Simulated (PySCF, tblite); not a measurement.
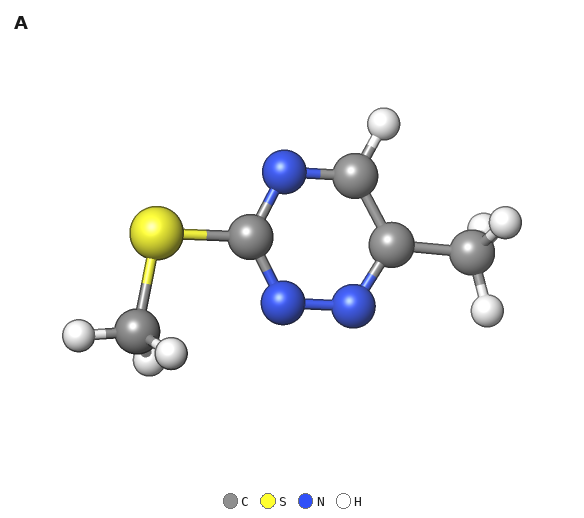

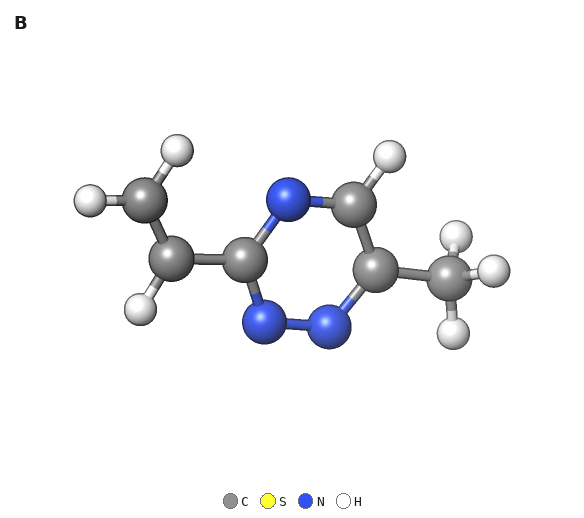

Two related species, optimised with GFN2-xTB; properties computed with PySCF 2.14.0. Both: charge 0, singlet.

### What are A and B?

A is C5H7N3S (CSc1ncc(C)nn1), B is C6H7N3 (C=Cc1ncc(C)nn1).

Compare them. With PBE0/pcSseg-1: dipole moment (D), HOMO–LUMO gap (eV), HOMO energy (Kohn–Sham orbital) (eV).

```
                            quantity      A      B
                   dipole moment (D)   1.64   2.80
                  HOMO–LUMO gap (eV)   4.86   4.73
HOMO energy (Kohn–Sham orbital) (eV)  −6.78  −6.68
```

Each is one conformer, and GFN2-xTB frequency runs at these geometries show minima.

Run times: of two of the runs behind this (PBE0/pcSseg-1 NMR shielding; inputs of 16 atoms), the shorter took 91 s of wall time and the longer 2 min, on one thread (processor not recorded).
